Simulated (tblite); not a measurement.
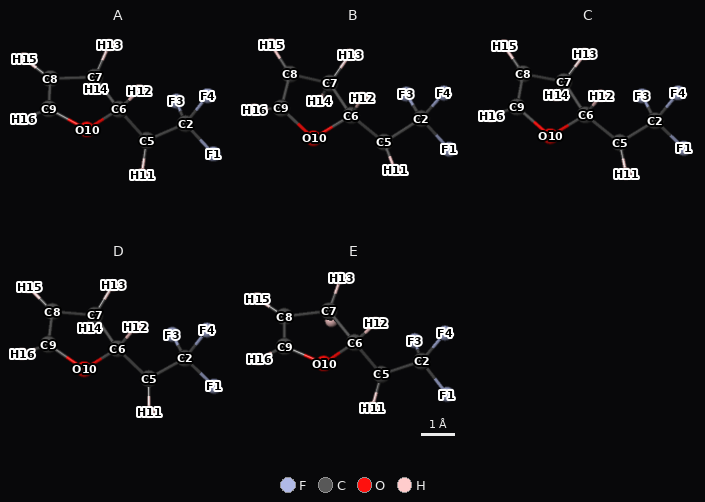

5 geometries from one relaxation of C$_{6}$H$_{6}$F$_{3}$O (multiplicity 2), in shuffled order. The picture is a ball-and-stick view, seen from a free direction.

The calculation used tblite, GFN2-xTB geometry optimisation, gas phase. 

Question: Order the frames from highest to lowest energy.

Answer: B, C, D, A, E. They are steps 0, 11, 18, 28, 63, at +102.6 kJ/mol, +21.6 kJ/mol, +9.99 kJ/mol, +1.94 kJ/mol relative to the last. The energy falls by 102.6 kJ/mol in 63 geometry steps. The largest move after the best rigid fit is that of H11, 0.91 Å. Largest moves by element: H 0.91 Å, O 0.72 Å, F 0.43 Å, C 0.31 Å. Near-neighbour distances that change, for instance: F1–C2 1.390 → 1.338 Å, C5–H11 1.110 → 1.073 Å, C2–F3 1.402 → 1.365 Å, C9–O10 1.395 → 1.361 Å. Bond angles that change, for instance: O10–C9–H16 129.8° → 114.8°, C7–C6–O10 97.6° → 106.7°, C8–C9–O10 106.2° → 114.7°. The run took 0.36 s on 1 thread of Arm Neoverse V2, with other jobs on the host.
